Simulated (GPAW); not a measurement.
# Run report: C$_{3}$H$_{5}$N, atomisation calculation

System: C$_{3}$H$_{5}$N, SMILES CC#CN.
Method: PBE/plane waves, scalar-relativistic datasets (GPAW 26.7.0).

The geometry comes from this level: GFN2-xTB.

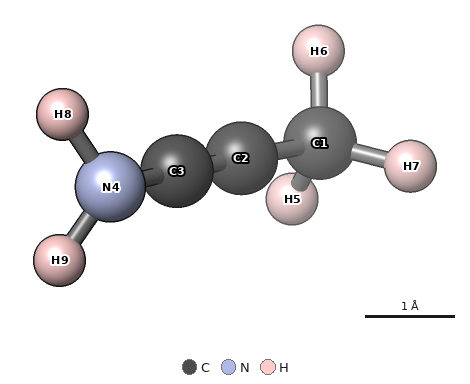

The input geometry (ball-and-stick view, seen at a tilt; atoms are numbered from 1 in the order of the input). Bond lengths as drawn: C–C 1.20 to 1.45 Å, C–H 1.09 Å, C–N 1.35 Å and H–N 1.01 Å.

### Summary

```tsv
quantity	value
outcome	converged
energy relative to the program's reference atoms	−51.6453 eV
atomisation energy	38.981 eV
HOMO	−4.89 eV
LUMO	−0.82 eV
dipole moment	1.25 D
hardware	1 thread of Arm Neoverse N1, 24 GiB of memory available, shared host
wall time	1.7 min
peak memory	1.4 GiB
```

### The input (calc.py)
```python
from ase import Atoms
from gpaw import GPAW, PW

# Set up the molecule
atoms = Atoms('CCCNHHHHH',
    positions=[[ -0.273520,   1.338490,  -1.106040],
               [ -0.009330,   0.243580,  -0.193540],
               [  0.219770,  -0.660300,   0.561290],
               [  0.559980,  -1.660890,   1.405020],
               [ -0.901910,   0.998920,  -1.930120],
               [ -0.792450,   2.140190,  -0.580330],
               [  0.659020,   1.731630,  -1.512550],
               [  0.163970,  -1.550480,   2.330350],
               [  0.374470,  -2.581160,   1.025910]])
atoms.center(vacuum=4.5)

# GPAW settings
dft = GPAW(mode=PW(600), xc='PBE', maxiter=100, symmetry='off', txt='-')
atoms.calc = dft

e = atoms.get_potential_energy()
e_mol = {'PBE': e}

# Atoms
e_atom = {}
for symbol in sorted(set(atoms.symbols)):
    atom = Atoms(symbol, cell=atoms.cell, pbc=atoms.pbc)
    atom.center()
    atom.calc = GPAW(mode=PW(600),
                     hund=True,
                     maxiter=150,
                     symmetry='off',
                     xc='PBE',
                     txt=f'{symbol}_atom.txt')
    e = atom.get_potential_energy()
    e_atom[symbol] = {'PBE': e}

atomisation = {xc: sum(e_atom[x][xc] for x in atoms.symbols) - e_mol[xc] for xc in e_mol}
for xc, de in atomisation.items():
    print(f'{xc:32} {de:9.3f} eV')
```

Launched with:
```bash
OMP_NUM_THREADS=1 python calc.py
```

### Output
```
__  _  _
 | _ |_)|_||  |
 |__||  | ||/\| - 26.7.0

units:  Angstrom and eV
cores:  1
OpenMP: False

Versions:
  Python: 3.12.14
  ASE:    3.29.0
  Numpy:  2.5.5
  Scipy:  1.18.1
  Libxc:  7.0.0

        _gpaw.cpython-312-aarch64-linux-gnu.so

Input parameters:
  mode=PW(ecut=600.0),
  maxiter=100,
  symmetry=Symmetry(point_group=False, time_reversal=False),
  xc=XC(name='PBE')

Diagonalizing LCAO Hamiltonian
Converting LCAO to pw mode
         .-------------------------.
        /|                         |
       / |                         |
      /  |                         |
     /   |                         |
    /    |                         |
   /     |                         |
  /      |                         |
 *       |                         |
 |       |                         |
 |       |        H                |
 |       |         N               |
 |       |        HC               |
 |       |         C H             |
 |       |       H                 |
 |       |                         |
 |       .-------------------------.
 |      /                         /
 |     /                         /
 |    /                         /
 |   /                         /
 |  /                         /
 | /                         /
 |/                         /
 *-------------------------*

Atoms  # Å, Bohr magnetons
|   | symbol |        x |        y |        z |    initial magnetic moments |
|---|--------|----------|----------|----------|-----------------------------|
| 0 |      C | 5.128390 | 8.419650 | 5.324080 | ( 0.0000,  0.0000,  0.0000) |
| 1 |      C | 5.392580 | 7.324740 | 6.236580 | ( 0.0000,  0.0000,  0.0000) |
| 2 |      C | 5.621680 | 6.420860 | 6.991410 | ( 0.0000,  0.0000,  0.0000) |
| 3 |      N | 5.961890 | 5.420270 | 7.835140 | ( 0.0000,  0.0000,  0.0000) |
| 4 |      H | 4.500000 | 8.080080 | 4.500000 | ( 0.0000,  0.0000,  0.0000) |
| 5 |      H | 4.609460 | 9.221350 | 5.849790 | ( 0.0000,  0.0000,  0.0000) |
| 6 |      H | 6.060930 | 8.812790 | 4.917570 | ( 0.0000,  0.0000,  0.0000) |
| 7 |      H | 5.565880 | 5.530680 | 8.760470 | ( 0.0000,  0.0000,  0.0000) |
| 8 |      H | 5.776380 | 4.500000 | 7.456030 | ( 0.0000,  0.0000,  0.0000) |

Unit cell  # Å
| periodic |         x |         y |         z |   lengths |    angles |
|----------|-----------|-----------|-----------|-----------|-----------|
|       no | 10.560930 |  0.000000 |  0.000000 | 10.560930 | 90.000000 |
|       no |  0.000000 | 13.721350 |  0.000000 | 13.721350 | 90.000000 |
|       no |  0.000000 |  0.000000 | 13.260470 | 13.260470 | 90.000000 |

Number of symmetries: 1
Symmetry operations  # r_c * U_cc + t_c -> r_c
|   | kind |            matrix            |
|---|------|------------------------------|
| 0 |  E   |  1, 0, 0,  0, 1, 0,  0, 0, 1 |

BZ-sampling:
  Number of BZ points: 1
  Number of IBZ points: 1

  Monkhorst-Pack size: [1, 1, 1]
  Monkhorst-Pack shift: [0, 0, 0]

K-points  # in reciprocal-cell coordinates
|   |                                coordinates |     weight |
|---|--------------------------------------------|------------|
| 0 | (  0.00000000,   0.00000000,   0.00000000) | 1.00000000 |

Plane wave coefficients: 32045
Cutoff: 600.0 eV

Spin-components: 1 (collinear spins)
Bands:           18
Projectors:      35
Spin-degeneracy: 2
Datatype:        float64

  Storage: CPU
  Wave functions: 9_228_960 bytes (9_228_960 per core)
  Projectors: 15_894_320 bytes (15_894_320 per core)

Parallelization:
  kpt:    1
  domain: 1
  band:   1

Density:
  Valence electrons: 22.0
  Components: 1
  Grid points: [60 80 75]
  Charge: 0.0  # |e|

Potential:
  Grid points: [60 80 75]

species:
  C:
    name:    Carbon
    Z:       6.0
    valence: 4
    core:    2
    charge:  0.0  # [|e|]
    file:    C.PBE.gz
    compensation charges:
      type: gauss
      rc: 0.20  # [Å]
      lmax: 2
    cutoffs:
      filter: 1.14  # [Å]
      core: 1.14  # [Å]
    projectors
    | kind |    occ | energy [eV] | rcut [Å] |
    |------|--------|-------------|----------|
    |   2s |  2.000 |     -13.751 |    0.635 |
    |   2p |  2.000 |      -5.284 |    0.635 |
    |    s |        |      13.461 |    0.635 |
    |    p |        |      21.927 |    0.635 |
    |    d |        |       0.000 |    0.635 |

    Using partial waves for C as LCAO basis

  N:
    name:    Nitrogen
    Z:       7.0
    valence: 5
    core:    2
    charge:  0.0  # [|e|]
    file:    N.PBE.gz
    compensation charges:
      type: gauss
      rc: 0.18  # [Å]
      lmax: 2
    cutoffs:
      filter: 1.11  # [Å]
      core: 0.96  # [Å]
    projectors
    | kind |    occ | energy [eV] | rcut [Å] |
    |------|--------|-------------|----------|
    |   2s |  2.000 |     -18.583 |    0.603 |
    |   2p |  3.000 |      -7.089 |    0.529 |
    |    s |        |       8.629 |    0.603 |
    |    p |        |      20.123 |    0.529 |
    |    d |        |       0.000 |    0.577 |

    Using partial waves for N as LCAO basis

  H:
    name:    Hydrogen
    Z:       1.0
    valence: 1
    core:    0
    charge:  0.0  # [|e|]
    file:    H.PBE.gz
    compensation charges:
      type: gauss
      rc: 0.15  # [Å]
      lmax: 2
    cutoffs:
      filter: 0.85  # [Å]
      core: 0.53  # [Å]
    projectors
    | kind |    occ | energy [eV] | rcut [Å] |
    |------|--------|-------------|----------|
    |   1s |  1.000 |      -6.494 |    0.476 |
    |    s |        |      20.717 |    0.476 |
    |    p |        |       0.000 |    0.476 |

    Using partial waves for H as LCAO basis

Reference energy: -4627.056662  # eV

eigensolver:
  PPCG
  Converge bands: occupied
  niter=2

density mixing:
  MSR1-Mixer
  Pratt-step length: 0.05
  Maximum mixing coefficient: 0.75
  Old densities: 10
  SVD Regularization: 0.005
  Good broyden scale: 1.0
  Trust region scale: 1.0
  Backstep threshold: 4.0
  History deletion threshold: 6.0
  Fourier metric: weight=20.0, sigma=0.015

occupation numbers:
  # Zero width

poisson solver:
  ecut: 4800.0  # eV

xc functional:
  name: PBE with 2 nearest neighbor stencil

Initialization done in: 3.132 s

convergence criteria:
- Maximum [total energy] change in last 3 cyles: 0.0005 eV / valence electron
- Maximum integral of absolute [dens]ity change: 0.0001 electrons / valence electron
- Maximum integral of absolute [eigenst]ate change: 4e-08 eV^2 / valence electron
maximum number of iterations: 100

SCF iterations
|iter     |     time |      energy | eigst |  dens |
|---------|----------|-------------|-------|-------|
|iter:   1| 00:00:04 |  -57.919877 | +0.75 |       |
|iter:   2| 00:00:08 |  -56.887828 | -0.97 | -0.59 |
|iter:   3| 00:00:11 |  -51.850040 | -0.15 | -0.63 |
|iter:   4| 00:00:15 |  -51.678536 | -1.16 | -1.25 |
|iter:   5| 00:00:18 |  -51.660070 | -1.86 | -1.55 |
|iter:   6| 00:00:22 |  -51.644577 | -2.22 | -1.79 |
|iter:   7| 00:00:25 |  -51.645224 | -3.79 | -2.37 |
|iter:   8| 00:00:29 |  -51.645318c| -4.79 | -2.82 |
|iter:   9| 00:00:32 |  -51.645323c| -5.87 | -3.44 |
|iter:  10| 00:00:36 |  -51.645324c| -6.72 | -3.82 |
|iter:  11| 00:00:40 |  -51.645324c| -7.82c| -4.55c|

Converged in 11 steps
SCF loop duration: 37.020 s (3.365 s/step)
Energy contributions relative to reference atoms: (reference = -4627.056662)

Energy contributions:
  Kinetic:          53.109473
  Coulomb:         -56.537161
  Zero:              0.064133
  External:          0.000000
  Xc:              -48.281769
  Entropy:           0.000000
  Spinorbit:         0.000000
  ----------------------------
  Free energy:     -51.645324
  Extrapolated:    -51.645324

dipole moment: (-0.187635, -0.153797, 0.093818)  # |e|*Ang

Fermi level: -2.654
Eigenvalues  # (at kpt = [0.000, 0.000, 0.000])
| band index |      eig [eV] | occ [0-2] |
|------------|---------------|-----------|
|          0 |       -22.755 |     2.000 |
|        ... |               |           |
|          3 |       -13.137 |     2.000 |
|          4 |       -12.654 |     2.000 |
|          5 |       -10.602 |     2.000 |
|          6 |       -10.027 |     2.000 |
|          7 |       -10.025 |     2.000 |
|          8 |        -8.142 |     2.000 |
|          9 |        -5.832 |     2.000 |
|         10 |        -4.687 |     2.000 |
|         11 |        -0.621 |     0.000 |
|         12 |        -0.041 |     0.000 |
|         13 |         0.417 |     0.000 |
|         14 |         0.517 |     0.000 |
|         15 |         0.606 |     0.000 |
|         16 |         0.943 |     0.000 |
|         17 |         0.984 |     0.000 |

Gap: 4.067 eV
Transition (v -> c):
  (s=0, k=0, n=10, [0.00, 0.00, 0.00]) -> (s=0, k=0, n=11, [0.00, 0.00, 0.00])
No difference between direct/indirect transitions
vacuum-level: 0.202  # V
PBE                                 38.981 eV
```

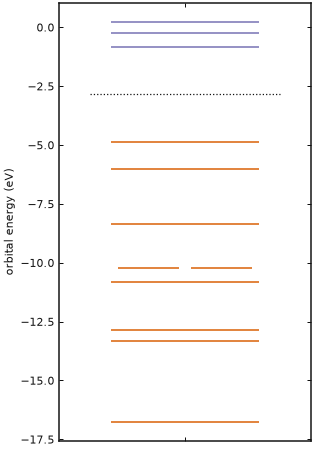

Orbital energies near the frontier; the dotted line parts filled from empty levels, and levels within 0.02 eV of each other stand side by side. Highest filled −4.89 eV, lowest empty −0.82 eV, 4.07 eV apart.
